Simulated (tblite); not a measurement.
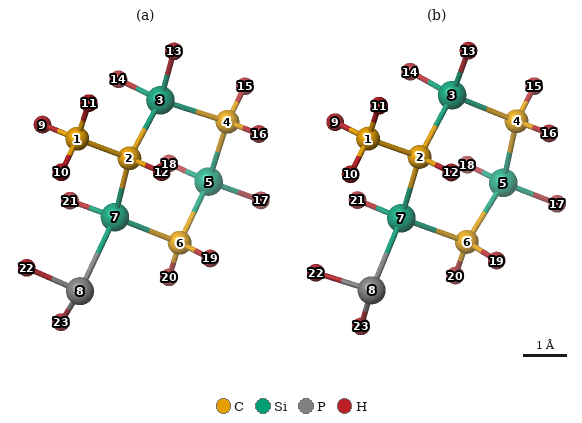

The structure of C₄H₁₅PSi₃ before (left) and after (right) a relaxation, at one scale.

A ball-and-stick model, seen from a free direction.

Theory: tblite 0.8.0, GFN2-xTB geometry optimisation, gas phase. 

> Describe what moved and what it gained.

After 85 geometry steps the energy has fallen by 7.46 kcal/mol. The largest move after the best rigid fit is that of H23, 0.34 Å. Largest moves by element: H 0.34 Å, P 0.18 Å, Si 0.15 Å, C 0.11 Å. Among the contacts that change: C4–Si5 1.859 → 1.898 Å, P8–H22 1.407 → 1.382 Å, C2–Si7 1.887 → 1.907 Å, Si3–H13 1.493 → 1.473 Å. Bond angles that change, for instance: Si3–C4–Si5 105.9° → 115.2°, Si3–C2–Si7 103.6° → 111.7°, Si5–C6–Si7 106.6° → 113.9°. The run took 3.8 s on 1 thread of Intel(R) Xeon(R) Processor @ 2.50GHz (shared host).
